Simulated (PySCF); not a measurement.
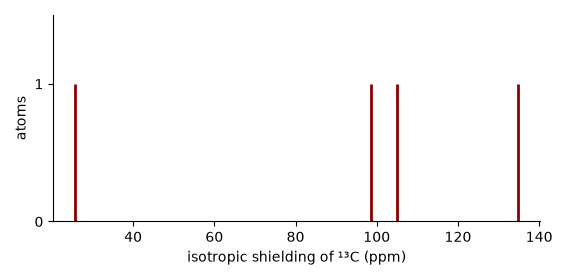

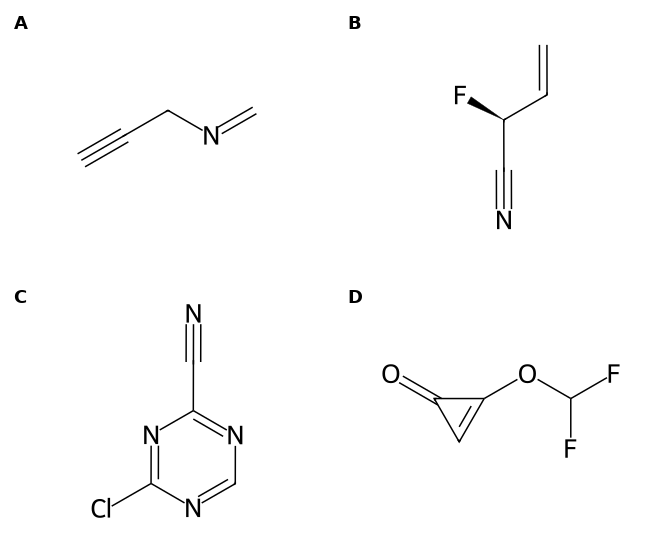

The sticks are computed shieldings of one of the molecules, for one fixed geometry (PBE0-D3(BJ)/def2-SVP) with near-equal lines merged to their mean. Low shielding means a high chemical shift. Method: GIAO PBE0/pcSseg-1 NMR shielding, non-relativistic, gas phase (PySCF 2.14.0).

Match the spectrum to a structure.

A, `C#CCN=C`. Its 4 C atoms give lines at 25.8, 98.6, 105.0, 134.7 ppm.

Time and hardware: 4 timed runs behind this (PBE0/pcSseg-1 NMR shielding; inputs of 10 atoms) needed 6.2 to 22 s of wall time each, on one thread (processor not recorded).
